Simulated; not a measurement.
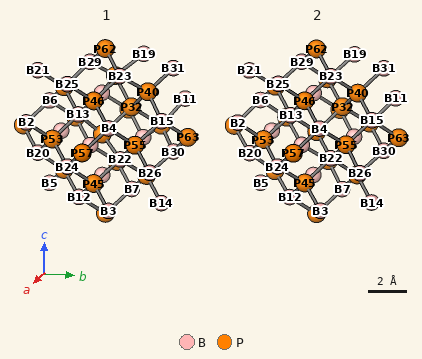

Two geometries of a defect cell of composition B$_{31}$P$_{33}$ (cell charge +1), drawn at one scale. One is the start of a relaxation, the other its converged end. A ball-and-stick model of the atoms within 5.0 Å of the atom that moves most (axes of the cell of the calculation (origin shifted)), seen slightly off an axis.

Method: DFT, PBEsol, PAW, plane waves. Set-up: plane-wave cutoff 420 eV; k-point mesh 1 × 1 × 1; mesh shifted by (0.25, 0.25, 0.25); collinear spin; atoms relaxed in a fixed cell; force threshold 0.03 eV/Å; at most 80 steps.

Which geometry has the lower energy?

Structure 1 is the relaxed one. The atoms of the start lie slightly off their symmetric places, so part of the fall in energy undoes that. The energy falls by 2.985 eV per cell of the calculation in 3 geometry steps. The largest force component goes from 4 to 0.016 eV/Å. The largest move is that of a P atom, 0.23 Å roughly along [2 −2 −1]. Largest moves by element: P 0.23 Å, B 0.08 Å. The lattice vectors keep their values. Near-neighbour distances that change, for instance: P–P 1.943 → 2.178 Å, P–P 1.995 → 2.180 Å, B–P 2.025 → 1.951 Å, B–P 1.891 → 1.959 Å. Among the angles between lasting bonds that change: B–P–P 110.5° → 101.9°, P–B–P 110.7° → 102.8°, B–P–B 107.4° → 115.1°. The run took 40 s on 7 threads of Arm Neoverse-V2, peak memory 1.9 GiB.

Limits of the set-up: the cell is charged, on a uniform background, and energies carry no finite-size correction.
